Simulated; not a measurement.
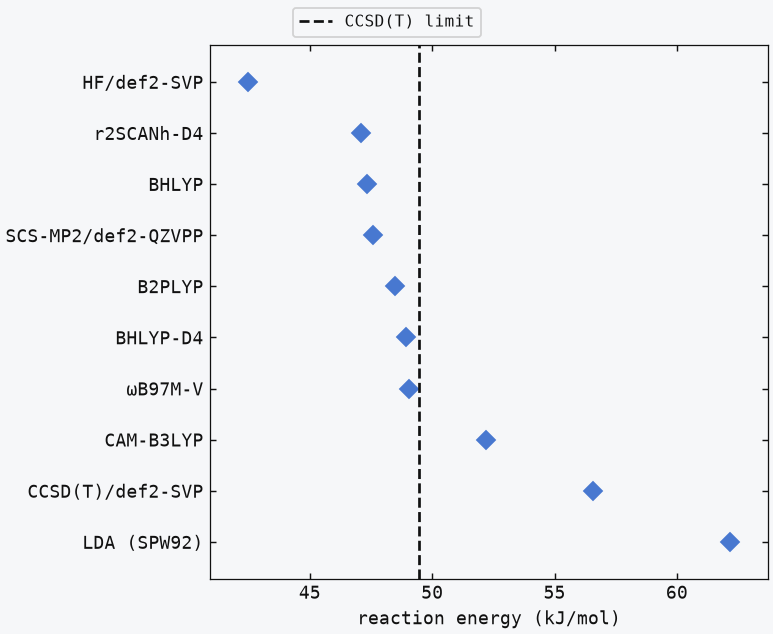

Electronic reaction energy of C₂H₈BN (CBNC) + HCl (Cl) → CH₄BCl (CBCl) + CH₅N (CN) (SMILES in brackets) at several levels (functionals in def2-TZVPP unless a basis is named), isolated molecules at PBE0-D4 triple-zeta geometries, minima by their frequencies, no zero-point or thermal terms. The line is frozen-core CCSD(T) at the basis limit (MP2 extrapolated from triple and quadruple zeta, plus CCSD(T) less MP2 in a smaller set). B2PLYP holds a correlation term that converges slowly with the basis, so part of the distance to the limit is basis error. No dispersion term is added to BHLYP, B2PLYP and CAM-B3LYP. The distance of HF/def2-SVP, SCS-MP2/def2-QZVPP and CCSD(T)/def2-SVP to the limit includes basis error.

Q: What range do the values span, the line included?

A: From 42.5 kJ/mol (HF/def2-SVP) to 62.2 kJ/mol (LDA (SPW92)).

Q: What do zero-point energy and temperature add?

A: Zero-point change 5.4 kJ/mol; at 298.15 K and 1 bar the CCSD(T) limit plus thermal terms gives an enthalpy of reaction of 53.8 and a free energy of 43.8 kJ/mol (harmonic PBE0-D4 modes, ideal gas).

Note: one conformer of each flexible molecule.
